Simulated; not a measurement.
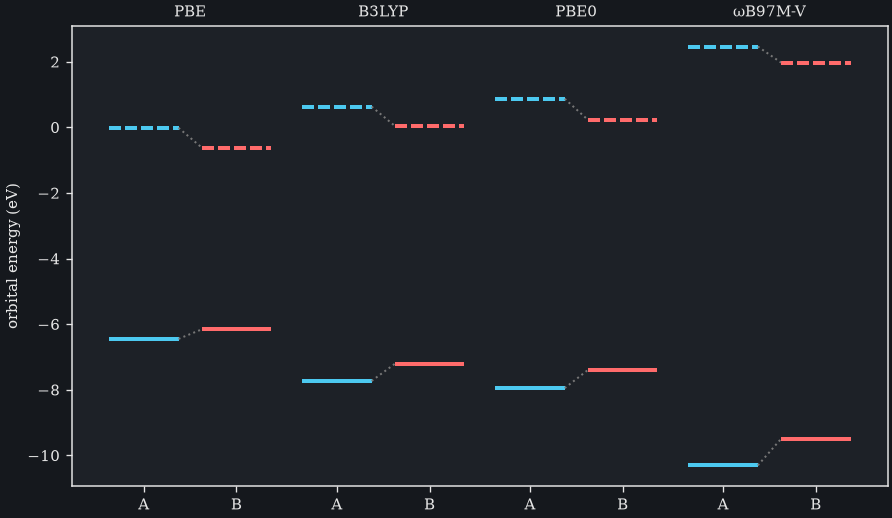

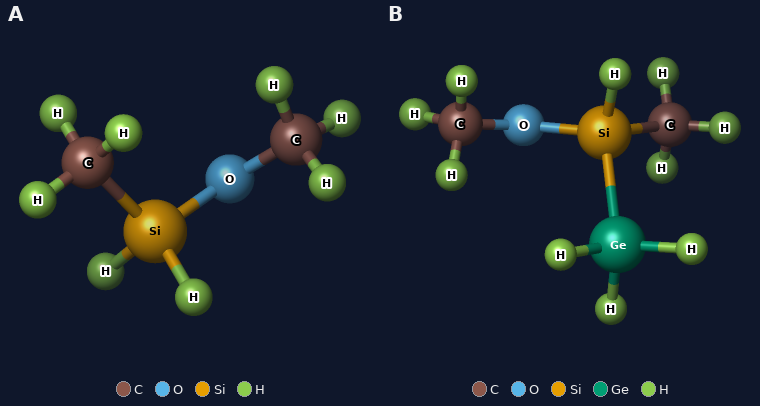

One change: A, C₂H₈OSi (SMILES CO[SiH2]C), becomes B, C₂H₁₀GeOSi (SMILES CO[Si@H](C)[GeH3]). H on Si is replaced by GeH₃. HOMO (solid) and LUMO (dashed) computed in def2-TZVPP at PBE0-D4/def2-TZVP geometries, both minima by their frequencies, gas phase. Empty levels above zero depend strongly on the basis.

### What does the change do to HOMO and LUMO?

PBE: the HOMO rises by 0.29 eV, the LUMO falls by 0.60 eV, and the separation goes from 6.43 to 5.54 eV. B3LYP: the HOMO rises by 0.52 eV, the LUMO falls by 0.59 eV, and the separation goes from 8.36 to 7.25 eV. PBE0: the HOMO rises by 0.55 eV, the LUMO falls by 0.64 eV, and the separation goes from 8.82 to 7.62 eV. ωB97M-V: the HOMO rises by 0.81 eV, the LUMO falls by 0.49 eV, and the separation goes from 12.77 to 11.47 eV.

### Do the functionals agree on the effect?

They agree on the direction for both levels; the HOMO shift lies between 0.29 and 0.81 eV and the LUMO shift between −0.64 and −0.49 eV, while the separations themselves differ by up to 6.3 eV between functionals.

Note: one conformer of each flexible molecule.
